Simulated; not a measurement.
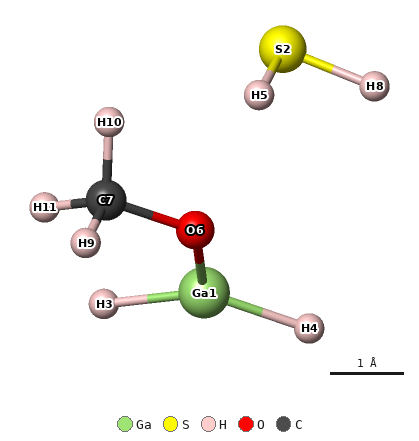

The starting structure (ball-and-stick view, seen at a tilt; atoms are numbered from 1 in the order of the input). Sticks mark near contacts. Bond lengths as drawn: C–H 1.12 to 1.13 Å, C–O 1.39 Å, Ga–H 1.55 to 1.56 Å, Ga–O 1.85 Å and H–S 1.36 to 1.37 Å.

## Geometry relaxation, with input and output: CH7GaOS

- system: CH7GaOS
- method: RKS LDA/def2-SVP

It belongs to a series of runs on one base structure; here: end point B relaxed. Figures and captions count atoms from 1; the log counts them from 0 in places.

Output
```
The last accepted step is kept in [file] (removed where the run ends without a failure and the disk answers)
Engine: dft, x86_64-unknown-linux-gnu
Functional definition: SPW92
  exchange = slater_x
  correlation = pw_c
1267 factors; their error is unknown
mean field evaluation 1: about -66244.5547 eV, gradient 6.6e1 eV
mean field evaluation 2: about -66155.1787 eV, gradient 1.9e2 eV
mean field evaluation 4: about -66252.6671 eV, gradient 1.6e1 eV
mean field evaluation 8: about -66253.0745 eV, gradient 3.0e-1 eV
mean field evaluation 16: about -66253.0180 eV, gradient 1.5e-4 eV
mean field -66253.01800808 eV, -2434.7535038883 hartree, gradient 5.1e-5 eV, S^2 0.000000; 0 other end points of the search recorded, 0 dependent functions left out
the calculation of the forces begins
reference -66253.01804559 eV, -2434.7535052669 hartree; 34, 34 occupied and 79, 79 virtual orbitals, 1267 factors
relax step   1: F+E_penalty+E_count = -66253.01800808 eV  Δ(F+E_penalty+E_count) = +0.000e0 eV  max|allowed force component| = 9.241e-1 eV/Å  Δτ_max = 0.0000 Å  (27 SCF iters, accepted)
these checks for a lower state are left out or cut short: starts, cluster_reference, orbital_swaps, neighbouring_geometries, increment
1267 factors; their error is unknown
mean field -66253.17986124 eV, -2434.7594518822 hartree, gradient 7.5e-6 eV, S^2 0.000000; 0 other end points of the search recorded, 0 dependent functions left out
[... from here on the field's lines of each further geometry are left out, up to the last ...]
relax step   2: F+E_penalty+E_count = -66253.17986124 eV  Δ(F+E_penalty+E_count) = -1.619e-1 eV  max|allowed force component| = 4.379e-1 eV/Å  Δτ_max = 0.1949 Å  (30 SCF iters, accepted)
relax step   3: F+E_penalty+E_count = -66253.31078004 eV  Δ(F+E_penalty+E_count) = -1.309e-1 eV  max|allowed force component| = 4.252e-1 eV/Å  Δτ_max = 0.1951 Å  (29 SCF iters, accepted)
relax step   4: F+E_penalty+E_count = -66253.43247366 eV  Δ(F+E_penalty+E_count) = -1.217e-1 eV  max|allowed force component| = 4.844e-1 eV/Å  Δτ_max = 0.1922 Å  (34 SCF iters, accepted)
relax step   5: F+E_penalty+E_count = -66253.48766957 eV  Δ(F+E_penalty+E_count) = -5.520e-2 eV  max|allowed force component| = 6.067e-1 eV/Å  Δτ_max = 0.1940 Å  (29 SCF iters, accepted)
relax step   6: F+E_penalty+E_count = -66253.59290117 eV  Δ(F+E_penalty+E_count) = -1.052e-1 eV  max|allowed force component| = 6.778e-1 eV/Å  Δτ_max = 0.1203 Å  (29 SCF iters, accepted)
relax step   7: F+E_penalty+E_count = -66253.77346264 eV  Δ(F+E_penalty+E_count) = -1.806e-1 eV  max|allowed force component| = 9.933e-1 eV/Å  Δτ_max = 0.1306 Å  (35 SCF iters, accepted)
relax step   8: F+E_penalty+E_count = -66253.99869236 eV  Δ(F+E_penalty+E_count) = -2.252e-1 eV  max|allowed force component| = 6.373e-1 eV/Å  Δτ_max = 0.1437 Å  (32 SCF iters, accepted)
relax step   9: F+E_penalty+E_count = -66253.70361575 eV  Δ(F+E_penalty+E_count) = +2.951e-1 eV  max|allowed force component| = 4.487e0 eV/Å  Δτ_max = 0.2000 Å  (32 SCF iters, rejected (line search))
relax step  10: F+E_penalty+E_count = -66254.07664534 eV  Δ(F+E_penalty+E_count) = -7.795e-2 eV  max|allowed force component| = 5.403e-1 eV/Å  Δτ_max = 0.0997 Å  (29 SCF iters, accepted)
relax step  11: F+E_penalty+E_count = -66254.10158123 eV  Δ(F+E_penalty+E_count) = -2.494e-2 eV  max|allowed force component| = 4.186e-1 eV/Å  Δτ_max = 0.0994 Å  (28 SCF iters, accepted)
relax step  12: F+E_penalty+E_count = -66254.10858718 eV  Δ(F+E_penalty+E_count) = -7.006e-3 eV  max|allowed force component| = 2.785e-1 eV/Å  Δτ_max = 0.1500 Å  (28 SCF iters, accepted)
relax step  13: F+E_penalty+E_count = -66254.09150607 eV  Δ(F+E_penalty+E_count) = +1.708e-2 eV  max|allowed force component| = 2.674e-1 eV/Å  Δτ_max = 0.1676 Å  (28 SCF iters, rejected (line search))
relax step  14: F+E_penalty+E_count = -66254.12507892 eV  Δ(F+E_penalty+E_count) = -1.649e-2 eV  max|allowed force component| = 1.856e-1 eV/Å  Δτ_max = 0.0815 Å  (29 SCF iters, accepted)
relax step  15: F+E_penalty+E_count = -66254.13113320 eV  Δ(F+E_penalty+E_count) = -6.054e-3 eV  max|allowed force component| = 7.087e-2 eV/Å  Δτ_max = 0.1000 Å  (28 SCF iters, accepted)
relax step  16: F+E_penalty+E_count = -66254.12460251 eV  Δ(F+E_penalty+E_count) = +6.531e-3 eV  max|allowed force component| = 4.490e-1 eV/Å  Δτ_max = 0.1463 Å  (28 SCF iters, rejected (line search))
relax step  17: F+E_penalty+E_count = -66254.13547735 eV  Δ(F+E_penalty+E_count) = -4.344e-3 eV  max|allowed force component| = 2.935e-2 eV/Å  Δτ_max = 0.0732 Å  (28 SCF iters, accepted)
relax step  18: F+E_penalty+E_count = -66254.13734964 eV  Δ(F+E_penalty+E_count) = -1.872e-3 eV  max|allowed force component| = 9.662e-2 eV/Å  Δτ_max = 0.0732 Å  (29 SCF iters, accepted)
relax step  19: F+E_penalty+E_count = -66254.13822628 eV  Δ(F+E_penalty+E_count) = -8.766e-4 eV  max|allowed force component| = 6.184e-2 eV/Å  Δτ_max = 0.0283 Å  (29 SCF iters, accepted)
relax step  20: F+E_penalty+E_count = -66254.13903548 eV  Δ(F+E_penalty+E_count) = -8.092e-4 eV  max|allowed force component| = 6.431e-2 eV/Å  Δτ_max = 0.0764 Å  (28 SCF iters, accepted)
relax step  21: F+E_penalty+E_count = -66254.13963451 eV  Δ(F+E_penalty+E_count) = -5.990e-4 eV  max|allowed force component| = 4.132e-2 eV/Å  Δτ_max = 0.0137 Å  (29 SCF iters, accepted)
the calculation of the forces begins
reference -66254.13989652 eV, -2434.7947325280 hartree; 34, 34 occupied and 79, 79 virtual orbitals, 1267 factors
relax step  22: F+E_penalty+E_count = -66254.13985841 eV  Δ(F+E_penalty+E_count) = -2.239e-4 eV  max|allowed force component| = 1.782e-2 eV/Å  Δτ_max = 0.0113 Å  (30 SCF iters, accepted)
```

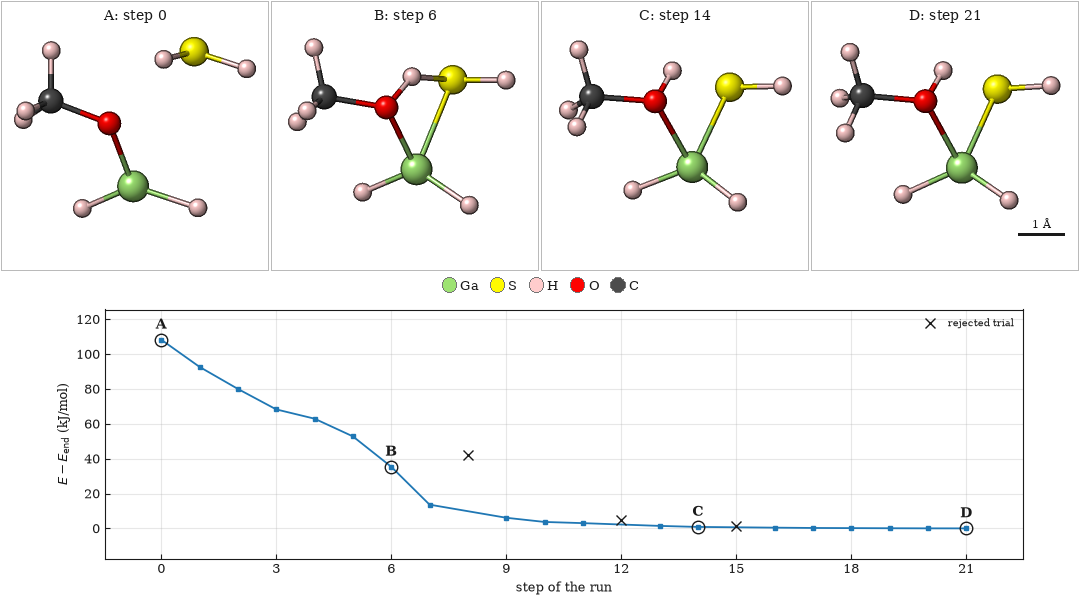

Frames of the relaxation (ball-and-stick view, seen at a tilt) above the curves, on which the letters mark them (the first geometry is step 0 here and step 1 in the log).

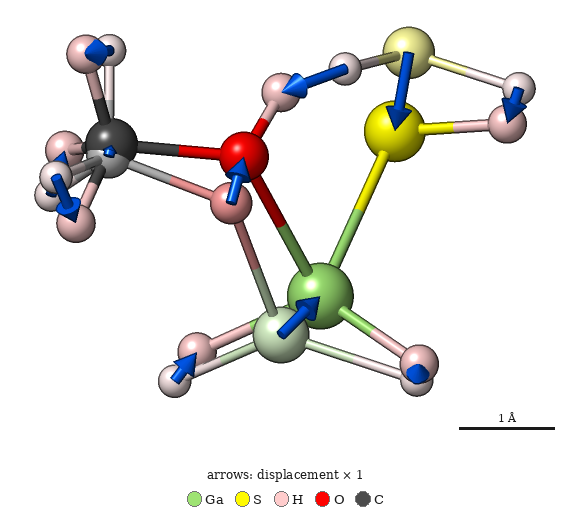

Start (faint) and end (solid) with the displacements as blue arrows, at true length (ball-and-stick view, seen at a tilt). The two geometries are laid on each other by the best rigid fit. Over 21 geometry steps the energy falls by 108.2 kJ/mol. The largest force component goes from 0.92 to 0.018 eV/Å. The line search rejected the trial steps at points 8, 12, 15 (counted from 0) and went back. The largest moves after the best rigid fit, 0.86 Å, are those of S2 and H5. Largest moves by element: S 0.86 Å, H 0.86 Å, Ga 0.66 Å, O 0.54 Å, C 0.13 Å. Distances before and after: Ga1–S2 3.558 → 2.277 Å, H5–O6 2.264 → 1.012 Å, S2–H5 1.367 → 2.206 Å, Ga1–O6 1.846 → 2.075 Å. New bonds form: Ga1–S2 (3.56 → 2.28 Å), H5–O6 (2.26 → 1.01 Å). Bonds break: S2–H5 (1.37 → 2.21 Å). Among the angles that change: H3–Ga1–O6 113.1° → 100.3°, H3–Ga1–H4 135.2° → 128.3°, H4–Ga1–O6 111.5° → 104.7°. (Atoms are counted from 1 in the order of the input.)

```
1267 factors; their error is unknown
mean field -66254.13985841 eV, -2434.7947311278 hartree, gradient 1.1e-5 eV, S^2 0.000000; 1 other end points of the search recorded, 0 dependent functions left out
the calculation of the forces begins
reference -66254.13989652 eV, -2434.7947325280 hartree; 34, 34 occupied and 79, 79 virtual orbitals, 1267 factors
Total energy: -66254.13989652 eV, -2434.7947325280 hartree
Atom 0 at    -1.116053    -0.938816     0.159091 Å, force    -0.003689    -0.015701     0.003873 eV/Å
Atom 1 at     0.680723    -2.217495     0.726680 Å, force    -0.003380     0.003471    -0.009016 eV/Å
Atom 2 at    -1.320465    -0.909630    -1.394900 Å, force     0.002350    -0.000309     0.001651 eV/Å
Atom 3 at    -2.184480    -0.737784     1.278248 Å, force    -0.001751     0.001938    -0.000396 eV/Å
Atom 4 at     0.912873    -0.027081     0.614139 Å, force    -0.001160     0.009025    -0.005731 eV/Å
Atom 5 at     0.196029     0.651557     0.390824 Å, force     0.001064     0.001511     0.015747 eV/Å
Atom 6 at     0.547006     1.431079    -0.732749 Å, force     0.006833     0.003535    -0.017825 eV/Å
Atom 7 at     0.405543    -2.216253     2.063063 Å, force    -0.002218     0.003334    -0.000946 eV/Å
Atom 8 at    -0.319572     2.075744    -0.985976 Å, force     0.008314    -0.011298     0.004010 eV/Å
Atom 9 at     1.413066     2.086806    -0.496134 Å, force    -0.003992    -0.003922    -0.003588 eV/Å
Atom 10 at     0.785329     0.801771    -1.622284 Å, force    -0.002370     0.008416     0.012221 eV/Å
Dipole moment:     0.250570     0.533340    -0.058342 e Å
```

Trajectory as extended XYZ (Å, eV, eV/Å), 10 of the 22 frames kept, from step=1 to step=22
```
11
Properties=species:S:1:pos:R:3:forces:R:3 step=1 energy=-66253.01801
Ga   -1.4936   -0.5298   -0.1899    0.9241   0.6196   0.3512
S     1.4254   -2.0526    1.1602   -0.2359  -0.0325  -0.0989
H    -1.5335   -0.8635   -1.7166    0.0094  -0.0045  -0.0013
H    -2.2956   -0.9893    1.0603    0.0039  -0.0051   0.0027
H     1.1206   -0.7233    1.0670   -0.1326   0.2868  -0.0692
O    -0.3061    0.8210    0.2261   -0.5675  -0.8395  -0.1848
C     0.4238    1.4697   -0.7648    0.0704   0.0617  -0.0589
H     0.7103   -2.1526    2.3177    0.0046  -0.0064  -0.0073
H     0.0984    2.5378   -0.8767    0.0505  -0.1345   0.0177
H     1.5152    1.4916   -0.5043   -0.1371  -0.0103  -0.0544
H     0.3349    0.9908   -1.7790    0.0102   0.0649   0.1031
11
Properties=species:S:1:pos:R:3:forces:R:3 step=3 energy=-66253.31078
Ga   -1.2915   -0.6422   -0.0987   -0.0178  -0.3808   0.0933
S     1.1088   -1.9397    0.9636   -0.3661  -0.0430   0.2614
H    -1.4263   -0.9163   -1.6396    0.0861  -0.0572   0.0650
H    -2.1894   -1.0374    1.1131    0.0178  -0.0097  -0.0038
H     0.9485   -0.5604    1.0116   -0.0727   0.2183  -0.0929
O    -0.2022    0.7463    0.2685    0.2713   0.2585  -0.0001
C     0.4508    1.4456   -0.7463    0.0453   0.0285   0.0615
H     0.6377   -2.0809    2.2557    0.0694   0.0339  -0.4252
H     0.0896    2.5008   -0.8225   -0.0092  -0.0355   0.0458
H     1.5483    1.4957   -0.5433    0.0124   0.0156  -0.0336
H     0.3257    0.9883   -1.7621   -0.0365  -0.0286   0.0287
11
Properties=species:S:1:pos:R:3:forces:R:3 step=6 energy=-66253.59290
Ga   -1.1347   -0.8055    0.0366   -0.4472  -0.5442  -0.2123
S     0.8978   -1.8871    0.8120    0.0698  -0.5833   0.1615
H    -1.1897   -1.1247   -1.5054   -0.0495   0.1467   0.1092
H    -2.2138   -0.9805    1.1636    0.0897   0.0628  -0.1101
H     0.8297   -0.3700    0.7653   -0.2134   0.6778  -0.1357
O    -0.0105    0.6688    0.3609    0.4929   0.2069   0.1048
C     0.4857    1.4394   -0.6974    0.1319   0.1227  -0.1855
H     0.4211   -1.9516    2.0889    0.0896   0.0172   0.0424
H     0.0613    2.4740   -0.6873    0.0201  -0.1074   0.0590
H     1.6010    1.5398   -0.6344   -0.1982  -0.0169   0.0426
H     0.2521    0.9973   -1.7029    0.0142   0.0176   0.1242
11
Properties=species:S:1:pos:R:3:forces:R:3 step=8 energy=-66253.99869
Ga   -1.0962   -0.9396    0.0782   -0.5848  -0.6373   0.0324
S     0.8232   -2.0348    0.8295   -0.0112  -0.1971  -0.4723
H    -1.1680   -1.0873   -1.4846   -0.0008   0.0830   0.0525
H    -2.2742   -0.9024    1.1278    0.2094   0.0369  -0.1607
H     0.7575   -0.1550    0.6295    0.1735   0.5699  -0.0486
O     0.0775    0.6262    0.3741    0.2431   0.2034   0.0832
C     0.5062    1.4381   -0.6956    0.3165   0.1855  -0.2921
H     0.4785   -1.9680    2.1282   -0.1192   0.0014   0.4902
H     0.0066    2.4359   -0.6529    0.0263  -0.2202   0.1009
H     1.6117    1.6067   -0.6417   -0.2497  -0.0223   0.0454
H     0.2772    0.9802   -1.6925   -0.0030  -0.0034   0.1691
11
Properties=species:S:1:pos:R:3:forces:R:3 step=10 energy=-66254.07664
Ga   -1.0959   -0.9953    0.0874   -0.1423  -0.1787  -0.0107
S     0.7932   -2.0991    0.8197   -0.1792   0.0516   0.3928
H    -1.1745   -1.0689   -1.4795   -0.0078   0.0187   0.0345
H    -2.2633   -0.8938    1.1283    0.0953   0.0031  -0.0628
H     0.8099   -0.0706    0.6390   -0.4310   0.5403  -0.2170
O     0.0832    0.6416    0.3614    0.5377  -0.4237   0.3354
C     0.5100    1.4499   -0.7115    0.0957   0.0603  -0.1139
H     0.4565   -2.0033    2.1558    0.0914  -0.0702  -0.3659
H    -0.0109    2.4297   -0.6610   -0.0116  -0.0337  -0.0013
H     1.6050    1.6338   -0.6425   -0.0562   0.0312  -0.0126
H     0.2868    0.9760   -1.6971    0.0080   0.0010   0.0214
11
Properties=species:S:1:pos:R:3:forces:R:3 step=13 energy=-66254.09151 accepted=F
Ga   -1.1168   -0.9486    0.1394    0.2179  -0.0827  -0.1262
S     0.6497   -2.2177    0.7693    0.1039  -0.0817   0.1837
H    -1.0830   -1.0132   -1.4339   -0.2674   0.1136   0.0853
H    -2.1937   -0.7748    1.2514   -0.0820   0.0735  -0.1351
H     0.9178   -0.0418    0.5736   -0.0144  -0.0256   0.0135
O     0.2003    0.6454    0.3840    0.0145   0.0856   0.2070
C     0.5198    1.4568   -0.7249   -0.1219  -0.1490  -0.0672
H     0.3506   -2.1430    2.1001    0.0658  -0.0452  -0.0167
H    -0.2536    2.2483   -0.7990    0.0116   0.0100  -0.0391
H     1.5115    1.9435   -0.6041   -0.0090  -0.0372   0.0417
H     0.4973    0.8450   -1.6559    0.0808   0.1387  -0.1470
11
Properties=species:S:1:pos:R:3:forces:R:3 step=15 energy=-66254.13113
Ga   -1.0897   -0.9745    0.1453    0.0443  -0.0054  -0.0561
S     0.7122   -2.2096    0.7975   -0.0709   0.0365  -0.0362
H    -1.1948   -0.9671   -1.4199   -0.0436  -0.0085  -0.0024
H    -2.2198   -0.7772    1.2027    0.0146  -0.0061   0.0024
H     0.9106   -0.0284    0.5977    0.0297   0.0197   0.0058
O     0.1889    0.6475    0.3829   -0.0224   0.0097  -0.0145
C     0.5211    1.4485   -0.7337    0.0104  -0.0079   0.0602
H     0.3726   -2.1762    2.1167    0.0268  -0.0092   0.0573
H    -0.2437    2.2473   -0.8269   -0.0003  -0.0325   0.0056
H     1.5104    1.9304   -0.5827    0.0034   0.0212  -0.0029
H     0.5323    0.8593   -1.6795    0.0081  -0.0175  -0.0191
11
Properties=species:S:1:pos:R:3:forces:R:3 step=17 energy=-66254.13548
Ga   -1.0993   -0.9730    0.1471    0.0228   0.0239  -0.0272
S     0.6937   -2.2201    0.7849   -0.0178   0.0125  -0.0078
H    -1.2401   -0.9671   -1.4148   -0.0186  -0.0062  -0.0022
H    -2.2119   -0.7676    1.2219    0.0120   0.0049  -0.0007
H     0.9189   -0.0300    0.5929   -0.0142   0.0172  -0.0068
O     0.1945    0.6420    0.3758    0.0152  -0.0090   0.0055
C     0.5318    1.4497   -0.7336    0.0009  -0.0213   0.0294
H     0.3840   -2.1795    2.1127    0.0111  -0.0047   0.0124
H    -0.2683    2.2075   -0.8609    0.0050  -0.0096  -0.0004
H     1.4913    1.9811   -0.5508   -0.0288  -0.0003  -0.0014
H     0.6053    0.8569   -1.6751    0.0123  -0.0073  -0.0009
11
Properties=species:S:1:pos:R:3:forces:R:3 step=20 energy=-66254.13904
Ga   -1.1158   -0.9422    0.1583    0.0006  -0.0422  -0.0179
S     0.6846   -2.2201    0.7265   -0.0387   0.0356   0.0173
H    -1.3173   -0.9274   -1.3969   -0.0008   0.0109   0.0074
H    -2.1902   -0.7365    1.2726    0.0182  -0.0027  -0.0063
H     0.9121   -0.0262    0.6181    0.0086  -0.0054  -0.0337
O     0.1935    0.6474    0.3871   -0.0165   0.0212   0.0427
C     0.5462    1.4320   -0.7318    0.0128   0.0282  -0.0643
H     0.4073   -2.2010    2.0625    0.0103  -0.0139   0.0005
H    -0.3136    2.0940   -0.9706    0.0519  -0.0525   0.0106
H     1.4245    2.0731   -0.4950   -0.0309  -0.0228  -0.0174
H     0.7688    0.8068   -1.6309   -0.0156   0.0436   0.0612
11
Properties=species:S:1:pos:R:3:forces:R:3 step=22 energy=-66254.13986
Ga   -1.1161   -0.9388    0.1591   -0.0037  -0.0157   0.0039
S     0.6807   -2.2175    0.7267   -0.0034   0.0035  -0.0090
H    -1.3205   -0.9096   -1.3949    0.0024  -0.0003   0.0017
H    -2.1845   -0.7378    1.2782   -0.0018   0.0019  -0.0004
H     0.9129   -0.0271    0.6141   -0.0012   0.0090  -0.0057
O     0.1960    0.6516    0.3908    0.0011   0.0015   0.0157
C     0.5470    1.4311   -0.7327    0.0068   0.0035  -0.0178
H     0.4055   -2.2163    2.0631   -0.0022   0.0033  -0.0009
H    -0.3196    2.0757   -0.9860    0.0083  -0.0113   0.0040
H     1.4131    2.0868   -0.4961   -0.0040  -0.0039  -0.0036
H     0.7853    0.8018   -1.6223   -0.0024   0.0084   0.0122
```

This output came from the following input.

Input file
```yaml
crystal:
  periodic: [false, false, false]
  atoms:
    - { symbol: Ga, position_ang: [-1.493557, -0.529831, -0.189889] }
    - { symbol: S, position_ang: [1.425397, -2.052604, 1.160193] }
    - { symbol: H, position_ang: [-1.533487, -0.863525, -1.716576] }
    - { symbol: H, position_ang: [-2.295566, -0.989274, 1.060267] }
    - { symbol: H, position_ang: [1.120647, -0.72329, 1.067032] }
    - { symbol: O, position_ang: [-0.306092, 0.820991, 0.226103] }
    - { symbol: C, position_ang: [0.423805, 1.469735, -0.764826] }
    - { symbol: H, position_ang: [0.71028, -2.15256, 2.317694] }
    - { symbol: H, position_ang: [0.098414, 2.537816, -0.876712] }
    - { symbol: H, position_ang: [1.515231, 1.49163, -0.504254] }
    - { symbol: H, position_ang: [0.334928, 0.990811, -1.779032] }
basis:
  gaussian: { orbitals: def2-SVP }
hamiltonian:
  xc: lda
relax:
  f_tol: 0.03
  max_steps: 50
```

Launched with:
```bash
dft run input.yaml --threads 2 --pin off --max-ram 3072MiB --backend cpu --events-out ev --progress --plain --runs-dir out
```

Results in brief

- outcome: converged
- total energy: −66254.1399 eV
- mean-field energy: −66254.1399 eV
- largest force (length of the vector) at the end: 0.019 eV/Å
- hardware: 2 threads of Intel Xeon @ 2.60GHz (Ice Lake), 24 GiB of memory available, shared host
- wall time: 28 s (CPU time 53 s)
- peak memory: 0.17 GiB
